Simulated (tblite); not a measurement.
# Geometry relaxation of C₆H₁₃GaO (part 1 of 2)

C₆H₁₃GaO, SMILES C=[C]([GaH2])OCC(C)C, computed with GFN2-xTB geometry optimisation, gas phase (tblite 0.8.0).

It belongs to a series of runs on one base structure; here: H on C replaced by iPr.

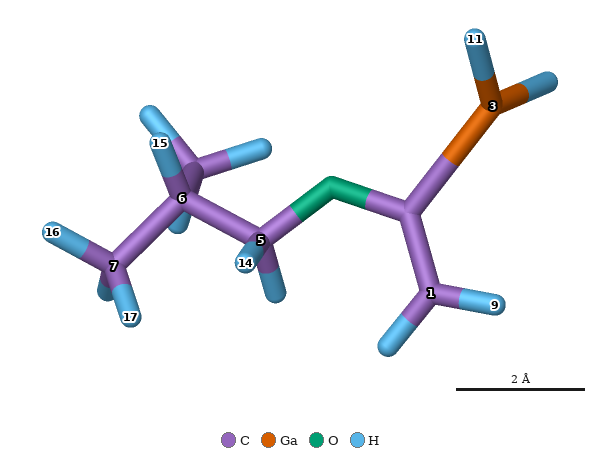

**Figure 1.** The input geometry (stick view, seen at an oblique angle; atoms are numbered from 1 in the order of the input). Sticks mark near contacts. Bond lengths as drawn: C–C 1.32 to 1.51 Å, C–Ga 2.18 Å, C–H 1.09 to 1.13 Å, C–O 1.37 to 1.40 Å and Ga–H 1.61 to 1.65 Å.

### The input
```
{"job": {"kind": "relax", "xc": "GFN2-xTB", "basis": "xTB"}, "charge": 0, "multiplicity": 1}
C      2.576500    -0.935300    -0.899300
C      2.175600     0.085600    -0.159200
Ga     3.554600     1.541100     0.688700
O      0.878300     0.357200     0.194200
C     -0.151600    -0.575600     0.040900
C     -1.504800    -0.063600     0.487600
C     -2.479100    -1.186000     0.227900
C     -1.978100     1.127300    -0.313700
H      3.644500    -1.033000    -1.101900
H      1.872600    -1.662800    -1.308500
H      3.881700     1.599100     2.302100
H      3.736400     2.789400    -0.308500
H     -0.273000    -0.767100    -1.041500
H      0.088500    -1.479500     0.620700
H     -1.528000     0.189600     1.574100
H     -3.193700    -1.197400     1.101900
H     -1.935600    -2.139300     0.124400
H     -3.036200    -0.942300    -0.708800
H     -2.689000     1.742000     0.308600
H     -2.529500     0.784400    -1.211800
H     -1.118900     1.783100    -0.618500
```

The first line tells a small driver script what to run in tblite; the rest is the geometry in Å.

Run on 1 CPU thread, shared host.

Launch command:
```bash
OMP_NUM_THREADS=1 python <driver script> task.json out
```

### Output
```
step      E/eV     max force
  0    -670.64762    1.654
  1    -670.86170    1.351
  2    -671.00333    0.938
  3    -671.09282    0.739
  4    -671.18033    0.592
  5    -671.22859    0.586
  6    -671.27222    0.456
  7    -671.29600    0.371
  8    -671.31315    0.286
  9    -671.32302    0.196
 10    -671.33090    0.200
 11    -671.33938    0.277
 12    -671.34860    0.299
 13    -671.35733    0.293
 14    -671.36590    0.233
 15    -671.37611    0.297
 16    -671.38848    0.340
 17    -671.39978    0.213
 18    -671.40826    0.189
 19    -671.41687    0.243
 20    -671.42940    0.425
 21    -671.44611    0.476
 22    -671.46163    0.312
 23    -671.47215    0.198
 24    -671.47979    0.234
 25    -671.48872    0.298
 26    -671.50105    0.312
 27    -671.51483    0.307
 28    -671.52775    0.307
 29    -671.54027    0.322
 30    -671.55411    0.414
 31    -671.57110    0.315
 32    -671.58529    0.187
 33    -671.59173    0.186
 34    -671.60217    0.208
 35    -671.61504    0.328
 36    -671.63097    0.364
 37    -671.64409    0.260
 38    -671.65425    0.231
 39    -671.66006    0.383
 40    -671.67181    0.239
 41    -671.68086    0.178
 42    -671.68850    0.164
 43    -671.69468    0.205
 44    -671.70219    0.206
 45    -671.70770    0.123
 46    -671.71096    0.096
 47    -671.71306    0.117
 48    -671.71528    0.130
 49    -671.71774    0.122
 50    -671.72023    0.101
 51    -671.72267    0.103
 52    -671.72551    0.139
 53    -671.72894    0.155
 54    -671.73223    0.130
 55    -671.73444    0.107
 56    -671.73591    0.101
 57    -671.73721    0.076
 58    -671.73878    0.089
 59    -671.74056    0.098
 60    -671.74200    0.083
 61    -671.74305    0.078
 62    -671.74394    0.088
 63    -671.74502    0.082
 64    -671.74635    0.086
 65    -671.74779    0.080
 66    -671.74912    0.081
 67    -671.75033    0.071
 68    -671.75146    0.082
 69    -671.75250    0.067
 70    -671.75330    0.063
 71    -671.75394    0.068
 72    -671.75467    0.070
 73    -671.75558    0.081
 74    -671.75651    0.072
 75    -671.75725    0.058
 76    -671.75791    0.059
 77    -671.75866    0.065
 78    -671.75968    0.077
 79    -671.76054    0.075
 80    -671.76131    0.071
 81    -671.76206    0.060
 82    -671.76287    0.066
 83    -671.76356    0.050
 84    -671.76405    0.043
 85    -671.76450    0.047
 86    -671.76513    0.056
 87    -671.76598    0.071
 88    -671.76684    0.057
 89    -671.76749    0.047
 90    -671.76801    0.055
 91    -671.76856    0.061
 92    -671.76915    0.070
 93    -671.76972    0.048
 94    -671.77022    0.039
 95    -671.77057    0.042
 96    -671.77096    0.046
 97    -671.77128    0.043
 98    -671.77155    0.031
 99    -671.77183    0.039
100    -671.77216    0.040
101    -671.77250    0.039
102    -671.77283    0.046
103    -671.77323    0.053
104    -671.77383    0.062
105    -671.77464    0.060
106    -671.77551    0.067
107    -671.77629    0.066
108    -671.77701    0.071
109    -671.77774    0.079
110    -671.77842    0.057
111    -671.77885    0.048
112    -671.77919    0.042
113    -671.77951    0.043
114    -671.78020    0.034
115    -671.78053    0.038
116    -671.78089    0.042
117    -671.78124    0.040
118    -671.78176    0.043
119    -671.78216    0.032
120    -671.78233    0.024
121    -671.78241    0.025
122    -671.78248    0.024
123    -671.78259    0.018
124    -671.78272    0.016
125    -671.78278    0.015
126    -671.78284    0.017
127    -671.78290    0.015
128    -671.78297    0.012
129    -671.78301    0.011
130    -671.78304    0.011
131    -671.78307    0.012
132    -671.78311    0.013
133    -671.78316    0.016
134    -671.78321    0.014
135    -671.78324    0.014
136    -671.78328    0.014
137    -671.78332    0.013
138    -671.78336    0.012
139    -671.78339    0.009
```

### Trajectory as extended XYZ (Å, eV, eV/Å), 11 of the 140 frames kept, from step=0 to step=139
```
21
Properties=species:S:1:pos:R:3:forces:R:3 step=0 energy=-670.64762
C     2.5765   -0.9353   -0.8993    0.1100  -0.5890  -0.3190
C     2.1756    0.0856   -0.1592    0.4390   0.7200   0.6630
Ga    3.5546    1.5411    0.6887   -1.4250  -0.6280  -0.2880
O     0.8783    0.3572    0.1942    0.6090   1.2010   0.8100
C    -0.1516   -0.5756    0.0409    0.2210  -0.2190  -0.7000
C    -1.5048   -0.0636    0.4876   -0.0600   0.3950   0.7180
C    -2.4791   -1.1860    0.2279   -1.2800  -0.4240   0.5390
C    -1.9781    1.1273   -0.3137   -0.1090   1.6480  -0.0920
H     3.6445   -1.0330   -1.1019   -0.4470  -0.1460  -0.0650
H     1.8726   -1.6628   -1.3085    0.4300   0.1060   0.0060
H     3.8817    1.5991    2.3021    0.0490   0.0770  -0.4970
H     3.7364    2.7894   -0.3085    0.3000   0.0180   0.2710
H    -0.2730   -0.7671   -1.0415    0.1730  -0.4560   0.1680
H     0.0885   -1.4795    0.6207    0.0820  -0.0780  -0.3100
H    -1.5280    0.1896    1.5741    0.4380  -0.1070  -0.6450
H    -3.1937   -1.1974    1.1019    0.5000  -0.4770  -1.1790
H    -1.9356   -2.1393    0.1244   -0.6850   0.2720   0.1520
H    -3.0362   -0.9423   -0.7088    0.2740  -0.7790   0.8450
H    -2.6890    1.7420    0.3086    0.7040  -0.5130  -0.7430
H    -2.5295    0.7844   -1.2118    0.5260   0.5110   0.3740
H    -1.1189    1.7831   -0.6185   -0.8460  -0.5320   0.2910
21
Properties=species:S:1:pos:R:3:forces:R:3 step=14 energy=-671.36590
C     2.5371   -0.9599   -0.8849    0.0180  -0.0150  -0.0180
C     2.1726    0.0768   -0.1356    0.0540   0.0710   0.0170
Ga    3.2340    1.5740    0.6549    0.1950   0.1120   0.0460
O     0.8999    0.3875    0.2923    0.0050   0.0270   0.0780
C    -0.1143   -0.5607   -0.0082   -0.0950   0.0390  -0.0330
C    -1.4939   -0.0743    0.4441   -0.1000   0.0910   0.0750
C    -2.5113   -1.2087    0.2775   -0.0640  -0.0710  -0.0060
C    -1.9402    1.1790   -0.3088    0.0140   0.1710  -0.0580
H     3.5849   -1.0576   -1.1174    0.0140  -0.0600  -0.0880
H     1.8726   -1.7052   -1.2931    0.0040  -0.0530   0.0470
H     3.8102    1.5973    2.1403   -0.1680  -0.0010  -0.0450
H     3.8066    2.7914   -0.2019   -0.1050  -0.0310   0.0360
H    -0.1171   -0.7281   -1.0927   -0.0780  -0.1320   0.0300
H     0.1247   -1.4911    0.5322    0.0010   0.0150  -0.2330
H    -1.4167    0.1821    1.5023    0.1100  -0.0050   0.1130
H    -3.2326   -1.2280    1.0920    0.0320   0.0860  -0.0550
H    -2.0082   -2.1718    0.2537   -0.0340  -0.0600   0.0580
H    -3.0599   -1.0971   -0.6554    0.0300  -0.0420   0.0120
H    -2.6584    1.7556    0.2721   -0.0220  -0.1260   0.0130
H    -2.4086    0.9272   -1.2593    0.1160  -0.0220  -0.0020
H    -1.0905    1.8284   -0.5044    0.0750   0.0060   0.0140
21
Properties=species:S:1:pos:R:3:forces:R:3 step=28 energy=-671.52775
C     2.5581   -1.0544   -0.9255   -0.0540   0.1200  -0.0920
C     2.2193    0.0381   -0.2496    0.0750  -0.0350   0.1480
Ga    3.1003    1.6157    0.6183   -0.1200   0.0180  -0.1210
O     0.9507    0.2938    0.2533   -0.0080   0.0910  -0.1510
C    -0.1019   -0.5840   -0.1431    0.0440  -0.0490   0.0500
C    -1.4181   -0.0911    0.4596    0.0580  -0.0470   0.1030
C    -2.5062   -1.1631    0.3786   -0.0080  -0.0380  -0.0680
C    -1.8142    1.1987   -0.2545   -0.0420  -0.0150   0.1360
H     3.5685   -1.1417   -1.2934   -0.0840  -0.1570   0.0440
H     1.8425   -1.8311   -1.1545    0.2280  -0.0490  -0.2000
H     3.2926    1.6591    2.1774   -0.0780  -0.0030   0.0350
H     3.6286    2.9198   -0.1332   -0.0700  -0.0970   0.0390
H    -0.1786   -0.6016   -1.2399    0.0800   0.0280   0.0360
H     0.1359   -1.5948    0.2033   -0.0650  -0.0840   0.1120
H    -1.2147    0.1145    1.5133   -0.0190   0.1180   0.0870
H    -3.3430   -0.9483    1.0421    0.1300   0.1450  -0.0240
H    -2.1121   -2.1407    0.6534    0.0120   0.0590   0.0060
H    -2.8971   -1.2234   -0.6318    0.0030  -0.0610  -0.1250
H    -2.7102    1.6322    0.1766   -0.1210  -0.0340   0.0480
H    -2.0005    0.9940   -1.3108    0.0890   0.1280   0.1240
H    -1.0088    1.9252   -0.1400   -0.0480  -0.0390  -0.1900
21
Properties=species:S:1:pos:R:3:forces:R:3 step=42 energy=-671.68850
C     2.6309   -1.1597   -1.0512    0.0490   0.0460  -0.0280
C     2.3422   -0.1073   -0.3020   -0.0240   0.0250   0.0350
Ga    2.8505    1.5840    0.6075   -0.0150  -0.1070   0.1240
O     1.0651    0.2445    0.1665   -0.0670   0.0360  -0.0030
C    -0.0393   -0.5946   -0.1515   -0.1260  -0.0040   0.0230
C    -1.3129   -0.0625    0.5053   -0.1150   0.0630  -0.0070
C    -2.4454   -1.0894    0.4089   -0.0100   0.0150   0.0230
C    -1.7587    1.2366   -0.1662   -0.0700   0.0370   0.0160
H     3.6597   -1.3076   -1.3262    0.0640  -0.0830  -0.0720
H     1.9236   -1.8856   -1.4245   -0.0350   0.0270   0.0390
H     2.7136    1.6890    2.1659   -0.0950  -0.0400  -0.0410
H     3.3393    2.8902   -0.1106   -0.0320   0.0530  -0.0960
H    -0.1886   -0.6155   -1.2388    0.1160  -0.0380  -0.0360
H     0.1706   -1.6113    0.1994    0.0390  -0.0270   0.0390
H    -1.1018    0.1390    1.5619    0.0330  -0.0310  -0.0350
H    -3.3438   -0.6686    0.8627    0.0730  -0.1070  -0.0720
H    -2.2075   -2.0173    0.9282    0.0760   0.0930  -0.0320
H    -2.6620   -1.3257   -0.6337    0.0270   0.0430   0.0920
H    -2.7468    1.5125    0.1942   -0.0020   0.0580   0.0030
H    -1.8151    1.1050   -1.2463   -0.0040   0.0140   0.0420
H    -1.0823    2.0613    0.0500    0.1190  -0.0730  -0.0140
21
Properties=species:S:1:pos:R:3:forces:R:3 step=56 energy=-671.73591
C     2.6353   -1.1777   -1.0784   -0.0020   0.0060   0.0140
C     2.3744   -0.1364   -0.3045   -0.0320   0.0010   0.0020
Ga    2.7368    1.5643    0.6483   -0.0200  -0.0190  -0.0970
O     1.0834    0.2355    0.1425   -0.0050  -0.0470   0.0460
C    -0.0314   -0.5959   -0.1550    0.0250  -0.0140  -0.0050
C    -1.2935   -0.0361    0.5011    0.0200  -0.0130  -0.0130
C    -2.4013   -1.0850    0.4097   -0.0240   0.0090   0.0290
C    -1.7083    1.2820   -0.1486    0.0280   0.0030  -0.0100
H     3.6527   -1.3672   -1.3771   -0.0170  -0.0250   0.0250
H     1.8897   -1.8695   -1.4457    0.0210   0.0200  -0.0140
H     2.4107    1.6657    2.1661   -0.0040   0.0130  -0.0010
H     3.1722    2.8531   -0.1466   -0.0380   0.0220   0.0510
H    -0.1627   -0.6539   -1.2438   -0.0010   0.0060   0.0150
H     0.1619   -1.6037    0.2359    0.0630   0.0150  -0.0300
H    -1.0596    0.1525    1.5554   -0.0340  -0.0170  -0.0050
H    -3.3243   -0.6953    0.8274   -0.0410   0.0300   0.0160
H    -2.1300   -1.9789    0.9664    0.0170  -0.0060  -0.0010
H    -2.5873   -1.3725   -0.6234    0.0290   0.0710  -0.0030
H    -2.6627    1.6239    0.2465    0.0320  -0.0290   0.0070
H    -1.8018    1.1587   -1.2262   -0.0380   0.0170   0.0160
H    -0.9631    2.0535    0.0498    0.0220  -0.0440  -0.0420
```

Run time: the GFN2-xTB geometry optimisation behind this (21 atoms in its input) took 1.9 s on one thread of Arm Neoverse N1, with a peak memory of 0.18 GiB. The machine was shared with other jobs, which can slow a run.
